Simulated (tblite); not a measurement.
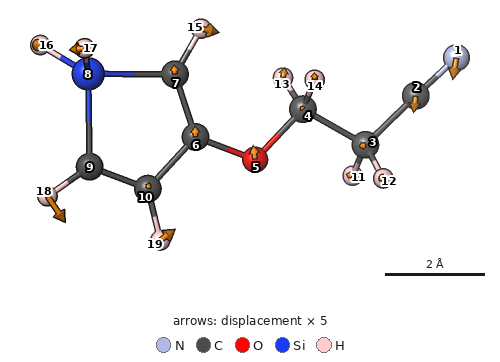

This is a relaxation of C$_{7}$H$_{9}$NOSi. The starting structure is drawn; orange arrows show the displacements, 5 times their true length. The two geometries are superimposed by the best rigid fit.

Style: ball-and-stick. Shown at a tilt.

Method: GFN2-xTB geometry optimisation, gas phase in tblite. 

**Describe the change and its energy.**

After 44 geometry steps the energy has fallen by 3.61 kcal/mol. The largest move after the best rigid fit is that of H18, 0.14 Å. Largest moves by element: H 0.14 Å, N 0.09 Å, C 0.07 Å, O 0.06 Å, Si 0.01 Å. Among the contacts that change: C4–O5 1.443 → 1.408 Å, C2–C3 1.465 → 1.439 Å, N1–C2 1.161 → 1.143 Å, Si8–H16 1.482 → 1.464 Å. Among the angles between lasting bonds that change: Si8–C7–H15 120.6° → 127.6°, Si8–C9–H18 121.9° → 128.5°, C6–C7–H15 129.3° → 123.4°. The run took 0.38 s on 1 thread of Arm Neoverse V1 (shared host).
